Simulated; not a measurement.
# Simulated STM of W(110)-(2x1)-F, longbridge site

Aim: Tersoff-Hamann images and vacuum spectra of W(110)-(2x1)-F, longbridge site.

Program: an electronic-structure code. Level of theory: plane-wave DFT, PBE-D3(BJ), built-in PAW, in the first sound run; inputs show where later runs differ. Results are calculated unless marked as measured.

### 1. Set-up

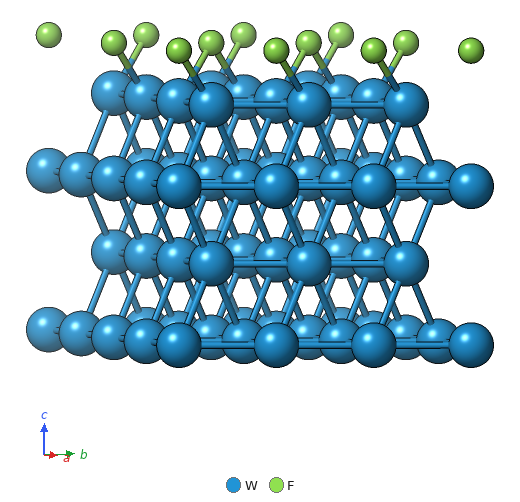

The cell as given, from the side, with the c axis up (tungsten blue, fluorine green). 2×3×1 cells are drawn. Bonds to atoms that aren't drawn are left out. Some periodic images of atoms are drawn too.

The cell holds 9 atoms: 8 W and 1 F. Its edges and angles: a = 5.473 Å, b = 2.737 Å, c = 25.282 Å, α = 90.0°, β = 90.0°, γ = 70.5°. Vacuum lies along c.

Structure file:

```cif
data_structure
_symmetry_space_group_name_H-M 'P 1'
_symmetry_Int_Tables_number 1
_cell_length_a 5.4733
_cell_length_b 2.7366
_cell_length_c 25.2818
_cell_angle_alpha 90.000
_cell_angle_beta 90.000
_cell_angle_gamma 70.529
_cell_volume 357.02
loop_
_atom_site_label
_atom_site_type_symbol
_atom_site_fract_x
_atom_site_fract_y
_atom_site_fract_z
_atom_site_occupancy
W1 W 0.00000 0.00000 0.33621 1
W2 W 0.50000 0.00000 0.33621 1
W3 W 0.25000 0.50000 0.42459 1
W4 W 0.75000 0.50000 0.42459 1
W5 W 0.00000 0.00000 0.51297 1
W6 W 0.50000 0.00000 0.51297 1
W7 W 0.25000 0.50000 0.60136 1
W8 W 0.75000 0.50000 0.60136 1
F9 F 0.00000 0.00000 0.66379 1
```

### 2. Relaxing the slab

The structure is relaxed first, because levels and dipoles at a surface follow the positions of the outer atoms.

File input.yaml:

```yaml
crystal:
  lattice:
    - [5.4732805519, 0.0, 0.0]
    - [0.9122134253, 2.5801291957, 0.0]
    - [0.0, 0.0, 25.2818348288]
  atoms:
    - { symbol: W, position: [0.0, 0.0, 0.336209775] }
    - { symbol: W, position: [0.5, 0.0, 0.336209775] }
    - { symbol: W, position: [0.25, 0.5, 0.4245917079] }
    - { symbol: W, position: [0.75, 0.5, 0.4245917079] }
    - { symbol: W, position: [0.0, 0.0, 0.5129736408] }
    - { symbol: W, position: [0.5, 0.0, 0.5129736408] }
    - { symbol: W, position: [0.25, 0.5, 0.6013555736] }
    - { symbol: W, position: [0.75, 0.5, 0.6013555736] }
    - { symbol: F, position: [0.0, 0.0, 0.663790225] }
kpoints:
  mp_grid: { grid: [6, 11, 1] }
hamiltonian:
  xc: pbe
  dispersion: d3bj
scf:
  occupations: { method: fermi_dirac, width: 0.1 }
  convergence: { dr2_threshold: 1.0e-08 }
efield:
  axis: 3
  dipole_correction: true
  ramp_position: 0.97
  ramp_width: 0.06
relax:
  f_tol: 0.015
  max_steps: 90
  constraints: [{ sites: [0, 1, 2, 3] }]
output:
  write_potential: true
  write_density: true
  volumetric_format: npy
```

Launch:

```sh
> dft run input.yaml --threads 4 --pin off --max-ram 6144MiB --backend cpu --events-out ev --progress --plain --runs-dir out
```

Numbers of over 12 decimals in the logs are rounded to 6 here.

Output:

```text
Engine: dft, x86_64-unknown-linux-gnu
Pseudopotentials: kind: paw
Pseudopotential: W, paw, valence charge 14, recommended cutoff 420 eV (normal), W.paw
Pseudopotential: F, paw, valence charge 7, recommended cutoff 420 eV (normal), F.paw
Functional definition: PBE
  parameter kappa = 0.804
  parameter beta = 0.066725
  exchange = pbe_x(kappa = kappa, mu = beta*pi^2/3)
  correlation = pbe_c(beta = beta)
Crystal: 9 atoms, lattice volume = 357.024 Å³
Basis set: ecut = 420 eV, 7033 PW (Γ), exchange–correlation on 80×40×360 points (8 copies of the dense FFT grid, shifted against one another)
Bands: 72, of which v1, the nominal top of the filled ones, is band 60 counted from 1 (59 counted from 0)
Symmetry: 2 space group operations
Space group: P2 (ITA 3), of the structure as read, at distance tolerance 7.1e-5 Å
k-points: 34 of 66
Non-local potential: W, projectors of the file, l = 0: 3, l = 1: 2, l = 2: 2, l = 3: 1
Non-local potential: F, projectors of the file, l = 0: 2, l = 1: 2, l = 2: 1
PAW form: soft (Blöchl's): semilocal exchange-correlation on the pseudo side does not see the compensation charge
PAW one-centre angular grid: W, 590 points (default); XC on 64 Gauss nodes
PAW one-centre angular grid: F, 110 points (default); XC on 64 Gauss nodes
Initial density: superposition of atomic densities (neutral atoms: chi_scale 0, normalization atom), corrected by the library's trained network
Initial wavefunctions: pseudopotential atomic-orbital guess
Functional: x = pbe(κ = 0.804, μ = 0.219515), c = pbe(β = 0.066725)
SCF iter   1: F=—  HF=-83885.781067 eV  |F-HF|=—  |Δ(HF+E_count)|=         —  Δρ=7.79e-3  dr2=2.29e0  ethr=1.77e-3  p=-0.025 e·Å  D=-1.27e-2 V/Å  ΔV_dip=0.32 eV  dr2_dipole=1.13e-3  V_vac-E_F(+/−)=5.34/5.02 eV  ⟨swp⟩=9.0  Hψ=11982  notcnv=0
efield: sawtooth ramp at fractional position 0.9700 (set: `efield.ramp_position`, or a place that a band, a saddle search or an elastic batch's reference lends), width 0.0600; the density the first Hamiltonian is built on has a dipole p = -0.025 e·Å; the dipole correction subtracts the counter field D = -1.27e-2 V/Å, which shifts the + side's vacuum level by +0.32 eV against the − side's; the planar-averaged density in the ramp window peaks in size at 2.4e-5 e/Å³
preconditioner: auto → LDOS  [metal: Δε(μ)=0.011 eV  Ē_g=5.087 eV  σ=0.100 eV  W_gap=0.03  n_scr=48 (ndim 8)  ℏωp=14.3 eV  f_vac=0.560  D(μ)=5.79/eV (n_scr^D=30)  β→1.0]
SCF iter   2: F=—  HF=-83885.695510 eV  |F-HF|=—  |Δ(HF+E_count)|=   8.56e-2  Δρ=3.67e-3  dr2=3.95e-1  ethr=1.77e-3  p=-0.014 e·Å  D=-6.88e-3 V/Å  ΔV_dip=0.17 eV  dr2_dipole=3.60e-3  V_vac-E_F(+/−)=5.08/4.91 eV  ⟨swp⟩=2.7  Hψ=3164  notcnv=0
SCF iter   3: F=—  HF=-83885.678093 eV  |F-HF|=—  |Δ(HF+E_count)|=   1.74e-2  Δρ=5.13e-4  dr2=1.88e-3  ethr=3.32e-4  p=-0.016 e·Å  D=-8.24e-3 V/Å  ΔV_dip=0.21 eV  dr2_dipole=1.14e-4  V_vac-E_F(+/−)=5.12/4.91 eV  ⟨swp⟩=2.1  Hψ=2841  notcnv=0
SCF iter   4: F=—  HF=-83885.679161 eV  |F-HF|=—  |Δ(HF+E_count)|=   1.07e-3  Δρ=2.35e-4  dr2=6.09e-4  ethr=1.58e-6  p=-0.014 e·Å  D=-7.21e-3 V/Å  ΔV_dip=0.18 eV  dr2_dipole=7.11e-6  V_vac-E_F(+/−)=5.09/4.91 eV  ⟨swp⟩=3.4  Hψ=5386  notcnv=0
SCF iter   5: F=—  HF=-83885.679226 eV  |F-HF|=—  |Δ(HF+E_count)|=   6.50e-5  Δρ=8.75e-5  dr2=5.43e-5  ethr=5.12e-7  p=-0.014 e·Å  D=-6.92e-3 V/Å  ΔV_dip=0.17 eV  dr2_dipole=2.17e-7  V_vac-E_F(+/−)=5.09/4.91 eV  ⟨swp⟩=2.0  Hψ=3318  notcnv=0
SCF iter   6: F=—  HF=-83885.679260 eV  |F-HF|=—  |Δ(HF+E_count)|=   3.37e-5  Δρ=4.07e-5  dr2=2.68e-5  ethr=4.56e-8  p=-0.013 e·Å  D=-6.73e-3 V/Å  ΔV_dip=0.17 eV  dr2_dipole=3.91e-7  V_vac-E_F(+/−)=5.08/4.91 eV  ⟨swp⟩=3.2  Hψ=4949  notcnv=0
SCF iter   7: F=—  HF=-83885.679261 eV  |F-HF|=—  |Δ(HF+E_count)|=   1.20e-6  Δρ=1.29e-5  dr2=1.43e-6  ethr=2.25e-8  p=-0.013 e·Å  D=-6.68e-3 V/Å  ΔV_dip=0.17 eV  dr2_dipole=8.71e-8  V_vac-E_F(+/−)=5.08/4.91 eV  ⟨swp⟩=2.0  Hψ=3278  notcnv=0
SCF iter   8: F=—  HF=-83885.678994 eV  |F-HF|=—  |Δ(HF+E_count)|=   2.67e-4  Δρ=4.80e-6  dr2=2.57e-7  ethr=1.20e-9  p=-0.013 e·Å  D=-6.67e-3 V/Å  ΔV_dip=0.17 eV  dr2_dipole=7.84e-10  V_vac-E_F(+/−)=5.08/4.91 eV  ⟨swp⟩=3.0  Hψ=4908  notcnv=0
SCF iter   9: F=-83885.678995 eV  HF=-83885.678995 eV  |F-HF|=5.65e-8  |Δ(HF+E_count)|=   2.44e-7  Δρ=1.37e-6  dr2=9.11e-9  ethr=8.40e-12  p=-0.013 e·Å  D=-6.66e-3 V/Å  ΔV_dip=0.17 eV  dr2_dipole=1.50e-10  V_vac-E_F(+/−)=5.08/4.91 eV  ⟨swp⟩=10.5  Hψ=21658  notcnv=0
SCF 1 converged in 9 iterations: F = -83885.678995 eV  dr2 = 9.11e-9
  greatest PAW one-centre occupation: 1.000 electrons in one spin orbital (limit 2), on the W atom at site 0 (counted from 0), in its partial waves of l = 0
relax step   1: F+E_penalty+E_count = -83885.67899474 eV  Δ(F+E_penalty+E_count) = +0.000e0 eV  max|allowed force component| = 9.662e-1 eV/Å  Δτ_max = 0.0000 Å  (9 SCF iters, accepted)
Initial density: handed on by an earlier stage of this run
Initial wavefunctions: those handed on with the density
iter 1 solved again at ethr=1.22e-3 eV; its pass at ethr=3.10e-3 eV (dr2=1.45e0 eV) is discarded
SCF iter   1: F=—  HF=-83885.736075 eV  |F-HF|=—  |Δ(HF+E_count)|=         —  Δρ=1.32e-2  dr2=1.52e0  ethr=1.22e-3  p=-0.013 e·Å  D=-6.66e-3 V/Å  ΔV_dip=0.17 eV  dr2_dipole=2.54e-1  V_vac-E_F(+/−)=5.14/4.98 eV  ⟨swp⟩=1.6  Hψ=10123  notcnv=0
efield: sawtooth ramp at fractional position 0.9700 (set: `efield.ramp_position`, or a place that a band, a saddle search or an elastic batch's reference lends), width 0.0600; the density the first Hamiltonian is built on has a dipole p = -0.013 e·Å; the dipole correction subtracts the counter field D = -6.66e-3 V/Å, which shifts the + side's vacuum level by +0.17 eV against the − side's; the planar-averaged density in the ramp window peaks in size at 3.9e-6 e/Å³
preconditioner: auto → LDOS  [metal: Δε(μ)=0.016 eV  Ē_g=5.194 eV  σ=0.100 eV  W_gap=0.04  n_scr=48 (ndim 8)  ℏωp=14.3 eV  f_vac=0.566  D(μ)=5.83/eV (n_scr^D=30)  β→1.0]
SCF iter   2: F=—  HF=-83885.718336 eV  |F-HF|=—  |Δ(HF+E_count)|=   1.77e-2  Δρ=7.27e-3  dr2=7.18e-1  ethr=1.22e-3  p=-0.008 e·Å  D=-4.30e-3 V/Å  ΔV_dip=0.11 eV  dr2_dipole=3.65e-2  V_vac-E_F(+/−)=5.02/4.91 eV  ⟨swp⟩=3.4  Hψ=4829  notcnv=0
SCF iter   3: F=—  HF=-83885.607213 eV  |F-HF|=—  |Δ(HF+E_count)|=   1.11e-1  Δρ=2.22e-3  dr2=3.52e-2  ethr=6.03e-4  p=-0.021 e·Å  D=-1.07e-2 V/Å  ΔV_dip=0.27 eV  dr2_dipole=2.80e-4  V_vac-E_F(+/−)=5.19/4.92 eV  ⟨swp⟩=3.2  Hψ=5034  notcnv=0
[...]
SCF iter   6: F=—  HF=-83885.799234 eV  |F-HF|=—  |Δ(HF+E_count)|=   1.54e-5  Δρ=4.93e-5  dr2=8.90e-6  ethr=2.87e-7  p=-0.018 e·Å  D=-8.90e-3 V/Å  ΔV_dip=0.22 eV  dr2_dipole=6.29e-9  V_vac-E_F(+/−)=5.14/4.91 eV  ⟨swp⟩=2.3  Hψ=3740  notcnv=0
SCF iter   7: F=—  HF=-83885.798963 eV  |F-HF|=—  |Δ(HF+E_count)|=   2.71e-4  Δρ=1.72e-5  dr2=1.36e-6  ethr=7.48e-9  p=-0.017 e·Å  D=-8.86e-3 V/Å  ΔV_dip=0.22 eV  dr2_dipole=1.85e-9  V_vac-E_F(+/−)=5.14/4.91 eV  ⟨swp⟩=2.8  Hψ=4790  notcnv=0
SCF iter   8: F=—  HF=-83885.798966 eV  |F-HF|=—  |Δ(HF+E_count)|=   3.62e-6  Δρ=4.37e-6  dr2=1.31e-7  ethr=1.14e-9  p=-0.017 e·Å  D=-8.83e-3 V/Å  ΔV_dip=0.22 eV  dr2_dipole=3.99e-9  V_vac-E_F(+/−)=5.14/4.91 eV  ⟨swp⟩=2.8  Hψ=4350  notcnv=0
SCF iter   9: F=-83885.798967 eV  HF=-83885.798967 eV  |F-HF|=8.84e-8  |Δ(HF+E_count)|=   4.90e-7  Δρ=1.23e-6  dr2=8.93e-9  ethr=8.40e-12  p=-0.017 e·Å  D=-8.83e-3 V/Å  ΔV_dip=0.22 eV  dr2_dipole=2.70e-9  V_vac-E_F(+/−)=5.14/4.91 eV  ⟨swp⟩=10.3  Hψ=21383  notcnv=0
SCF 3 converged in 9 iterations: F = -83885.798967 eV  dr2 = 8.93e-9
relax step   3: F+E_penalty+E_count = -83885.79896673 eV  Δ(F+E_penalty+E_count) = -1.200e-1 eV  max|allowed force component| = 2.295e-1 eV/Å  Δτ_max = 0.0967 Å  (9 SCF iters, accepted)
[...]
relax step   4: F+E_penalty+E_count = -83885.80570456 eV  Δ(F+E_penalty+E_count) = -6.738e-3 eV  max|allowed force component| = 1.378e-1 eV/Å  Δτ_max = 0.0182 Å  (8 SCF iters, accepted)
[...]
relax step   5: F+E_penalty+E_count = -83885.80774264 eV  Δ(F+E_penalty+E_count) = -2.038e-3 eV  max|allowed force component| = 2.151e-2 eV/Å  Δτ_max = 0.0125 Å  (8 SCF iters, accepted)
SCF iter   1: F=—  HF=-83885.808138 eV  |F-HF|=—  |Δ(HF+E_count)|=         —  Δρ=1.44e-4  dr2=2.01e-4  ethr=6.88e-6  p=-0.007 e·Å  D=-3.58e-3 V/Å  ΔV_dip=0.09 eV  dr2_dipole=4.04e-5  V_vac-E_F(+/−)=5.00/4.91 eV  ⟨swp⟩=2.0  Hψ=3326  notcnv=0
efield: sawtooth ramp at fractional position 0.9700 (set: `efield.ramp_position`, or a place that a band, a saddle search or an elastic batch's reference lends), width 0.0600; the density the first Hamiltonian is built on has a dipole p = -0.007 e·Å; the dipole correction subtracts the counter field D = -3.58e-3 V/Å, which shifts the + side's vacuum level by +0.09 eV against the − side's; the planar-averaged density in the ramp window peaks in size at 2.4e-6 e/Å³
preconditioner: auto → LDOS  [metal: Δε(μ)=0.025 eV  Ē_g=5.121 eV  σ=0.100 eV  W_gap=0.06  n_scr=48 (ndim 8)  ℏωp=14.3 eV  f_vac=0.560  D(μ)=5.81/eV (n_scr^D=30)  β→1.0]
SCF iter   2: F=—  HF=-83885.808124 eV  |F-HF|=—  |Δ(HF+E_count)|=   1.42e-5  Δρ=7.59e-5  dr2=6.10e-5  ethr=1.69e-7  p=-0.007 e·Å  D=-3.56e-3 V/Å  ΔV_dip=0.09 eV  dr2_dipole=1.26e-6  V_vac-E_F(+/−)=5.00/4.91 eV  ⟨swp⟩=3.0  Hψ=4225  notcnv=0
SCF iter   3: F=—  HF=-83885.808093 eV  |F-HF|=—  |Δ(HF+E_count)|=   3.04e-5  Δρ=2.46e-5  dr2=6.88e-6  ethr=5.13e-8  p=-0.007 e·Å  D=-3.49e-3 V/Å  ΔV_dip=0.09 eV  dr2_dipole=8.09e-8  V_vac-E_F(+/−)=5.00/4.91 eV  ⟨swp⟩=2.6  Hψ=4395  notcnv=0
SCF iter   4: F=—  HF=-83885.807815 eV  |F-HF|=—  |Δ(HF+E_count)|=   2.79e-4  Δρ=5.30e-6  dr2=1.88e-7  ethr=5.78e-9  p=-0.007 e·Å  D=-3.48e-3 V/Å  ΔV_dip=0.09 eV  dr2_dipole=1.91e-8  V_vac-E_F(+/−)=5.00/4.91 eV  ⟨swp⟩=3.0  Hψ=4476  notcnv=0
SCF iter   5: F=—  HF=-83885.807815 eV  |F-HF|=—  |Δ(HF+E_count)|=   1.85e-7  Δρ=1.92e-6  dr2=2.29e-8  ethr=1.58e-10  p=-0.007 e·Å  D=-3.47e-3 V/Å  ΔV_dip=0.09 eV  dr2_dipole=4.01e-10  V_vac-E_F(+/−)=5.00/4.91 eV  ⟨swp⟩=2.6  Hψ=4467  notcnv=0
SCF iter   6: F=-83885.807815 eV  HF=-83885.807815 eV  |F-HF|=3.95e-8  |Δ(HF+E_count)|=   7.49e-8  Δρ=8.32e-7  dr2=3.77e-9  ethr=8.40e-12  p=-0.007 e·Å  D=-3.47e-3 V/Å  ΔV_dip=0.09 eV  dr2_dipole=7.43e-13  V_vac-E_F(+/−)=5.00/4.91 eV  ⟨swp⟩=11.5  Hψ=18551  notcnv=0
SCF 6 converged in 6 iterations: F = -83885.807815 eV  dr2 = 3.77e-9
relax step   6: F+E_penalty+E_count = -83885.80781490 eV  Δ(F+E_penalty+E_count) = -7.226e-5 eV  max|allowed force component| = 5.765e-3 eV/Å  Δτ_max = 0.0025 Å  (6 SCF iters, accepted)
NSCF: frozen V_eff on 34 k-points
the band table was solved once a step of the walk had ended and its energy, with any forces and stress, was formed, with the checks that follow a solve (11499 applications of the Hamiltonian). They found nothing against the state; the energy, forces and stress were not computed again (output.eigenvalues in the input reference)
WARN: The input density's exchange-correlation potential varies sharply where the density is thin. Do not read a vacuum level from v_tot or v_xc, or from such a field of the output density. On a cell that repeats whose density bears no net charge and no dipole along the vacuum's axis use v_es (v_loc + v_h of the components); under efield.dipole_correction with no amplitude use v_es + v_field, which holds any external [...]
SCF converged after 6 iterations
Free energy (F): -83885.807815 eV
Harris-Foulkes:  -83885.807815 eV  (|F-HF|=3.95e-8)
Internal energy: -83885.614400 eV  (E = F + TS)
E sigma→0 (E₀):  -83885.711107 eV
Entropy (-TS):   -0.193415 eV (-21.491 meV/atom)
Fermi energy:    5.212806 eV
Dipole field:    D = -0.003468 V/Å  (p = -0.006843 e·Å, saw-weighted, corrected)
Work function:   Φ+ = 5.0022 eV   Φ− = 4.9145 eV
Levels:          The Fermi level and band energies are counted from a zero that moves with the ramp; work functions are not
--- Per-component energies (eV) ---
  E_band       = -2643.989051
  E_kinetic    = 3795.937643
  E_local      = -156944.930258  (includes V_loc(G=0)·N_el)
  E_nonlocal   = 83.023768
  E_hartree    = 76745.493232
  E_xc         = -2208.198013
  E_vxc        = -2003.226031  (∫ρ·V_xc dr)
  E_paw        = -68700.463092  (= ΣΔE_a)
  E_vpaw       = -1065.567968  (= ΣTr[D̂ρ^β])
  E_aug_tail   = 0.001534  (compensation charges beyond the density's cutoff)
  E_efield     = 0.000012  (sawtooth field / dipole correction)
  E_vefield    = -0.209271  (∫n·V_field dr)
  E_ewald      = 63347.635068
  E_disp       = -4.114294  (pairwise vdW)
  E_smearing   = -0.193415  (= −TS)
  E_closure    = 0.000000  (closes the sum)
  Σ components = -83885.807815   (vs F -83885.807815, Δ=0.00e0)
--- Forces (eV/Å), atoms counted from 1 ---
  atom   1  W      0.00000000     0.00000000     0.48238718
  atom   2  W      0.00000000     0.00000000     0.53263637
  atom   3  W     -0.09405245     0.00292946    -0.50676436
  atom   4  W      0.09405245    -0.00292946    -0.50676436
  atom   5  W      0.00000000     0.00000000    -0.00571504
  atom   6  W      0.00000000     0.00000000     0.00353716
  atom   7  W      0.00409073    -0.00576489     0.00013417
  atom   8  W     -0.00409073     0.00576489     0.00013417
  atom   9  F      0.00000000     0.00000000     0.00042840
  max |Σ_I F_I| component: 1.37e-5 eV/Å
--- Band table (eV; the first three rows and the last of 34) ---
  k-point 0: bands = [... 56 lower, 3.9745, 4.4673, 5.0011, 5.7770, 5.9747, 6.0363, 6.6581, 6.9341, ... 8 higher]
  k-point 1: bands = [... 56 lower, 4.0885, 4.4548, 4.8464, 5.1426, 5.3148, 6.0853, 6.3005, 6.4086, ... 8 higher]
  k-point 2: bands = [... 56 lower, 3.7498, 4.1095, 4.1897, 4.8398, 5.2526, 5.5572, 5.6559, 6.3107, ... 8 higher]
  k-point 33: bands = [... 56 lower, 4.4195, 4.4646, 4.8830, 4.9425, 5.2130, 5.5835, 5.6725, 6.3719, ... 8 higher]
--- Relaxed structure (6 steps of the walk, 5 accepted, 0 SCFs on fresh bases) ---
  F+E_penalty+E_count = -83885.80781490 eV   max|allowed force component| = 5.765e-3 eV/Å
  atoms:
    - { symbol: W, position: [0.0, 0.0, 0.336209775] }
    - { symbol: W, position: [0.5, 0.0, 0.336209775] }
    - { symbol: W, position: [0.250000, 0.500000, 0.4245917079] }
    - { symbol: W, position: [0.750000, 0.500000, 0.4245917079] }
    - { symbol: W, position: [0.0, 0.0, 0.514018] }
    - { symbol: W, position: [0.5, 0.0, 0.512664] }
    - { symbol: W, position: [0.263054, 0.521008, 0.600200] }
    - { symbol: W, position: [0.736946, 0.478992, 0.600200] }
    - { symbol: F, position: [0.0, 0.0, 0.661664] }
```

The job ended after 58 s (4 threads of Intel Xeon 6975P-C (Granite Rapids), shared host; peak memory 1.3 GiB; 3.8 min of CPU time).

This run has no spin polarisation although its electron count is odd.

The steps of the relaxation:

```csv
step,energy less that of the first step (eV),largest force component (eV/Å)
1,0.0000,0.9662
2,0.0797,1.7031
3,-0.1200,0.2295
4,-0.1267,0.1378
5,-0.1287,0.0215
6,-0.1288,0.0058
```

Relaxation step 2 was tried and not accepted.

The run keeps the 2 symmetry operations that it works with, so distortions that break them were not tested.

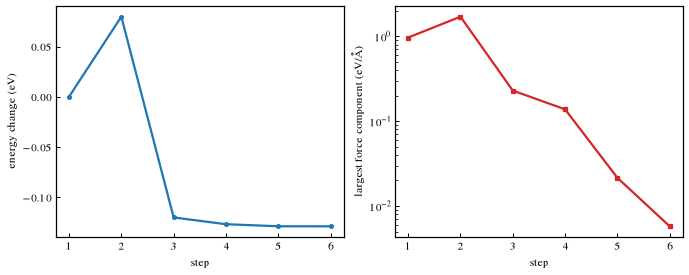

Energy and largest force along the relaxation.

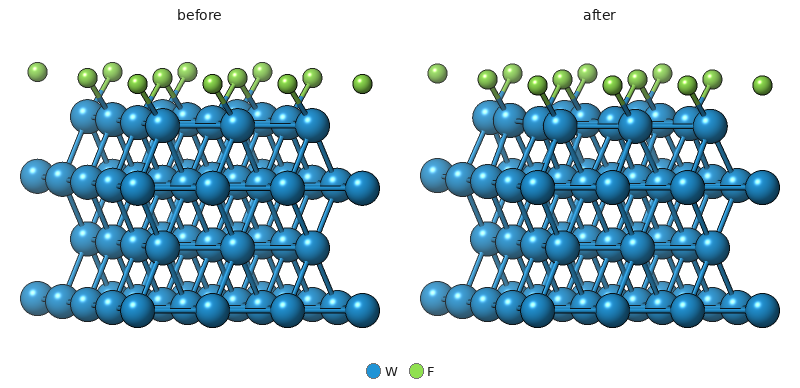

The structure before and after the relaxation, drawn at the same scale. Bonds to atoms that aren't drawn are left out.

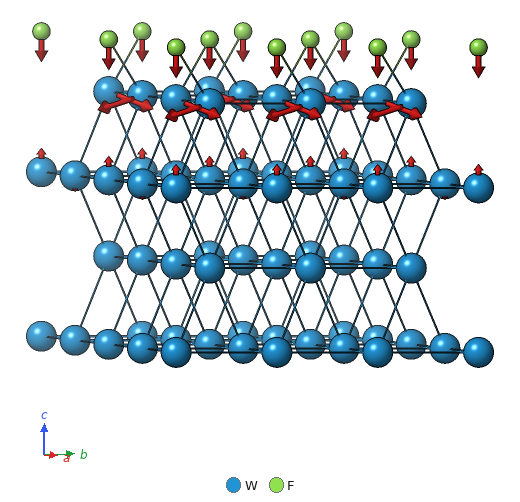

Displacements in the relaxation, exaggerated; the longest in the cell stands for 0.11 Å. Bonds to atoms that aren't drawn are left out. 2×3×1 cells are drawn. Some periodic images of atoms are drawn too.

The atoms that moved most (Å):

```csv
atom,dx,dy,dz,length
W7,0.091,0.054,-0.029,0.110
W8,-0.091,-0.054,-0.029,0.110
F9,0.000,0.000,-0.054,0.054
W5,0.000,0.000,0.026,0.026
W6,0.000,0.000,-0.008,0.008
```

This step gave:

| Property | Result |
| --- | --- |
| energy at zero smearing | -83885.7111 eV |
| work function, upper face | 5.002 eV |
| work function, lower face | 4.915 eV |
| dipole along the normal | -0.006843 e·Å |
| step between the vacuum levels | 0.08769 eV |

The relaxation took 6 steps and lowered the energy by 0.13 eV; the largest force on the free atoms ends at 0.0058 eV/Å.

The work function of the upper face is 5.00 eV.

[end of part 1 of 3]

[Logs are printed without paths, hosts, clocks, repeated set-up lines and the standing remarks that a program may print on its own settings, such as how far it seeks lower states.]

[Hosts, paths, dates, database ids (printed as entryN), source tags and the programs' standing remarks are cut or masked in the printed files.]
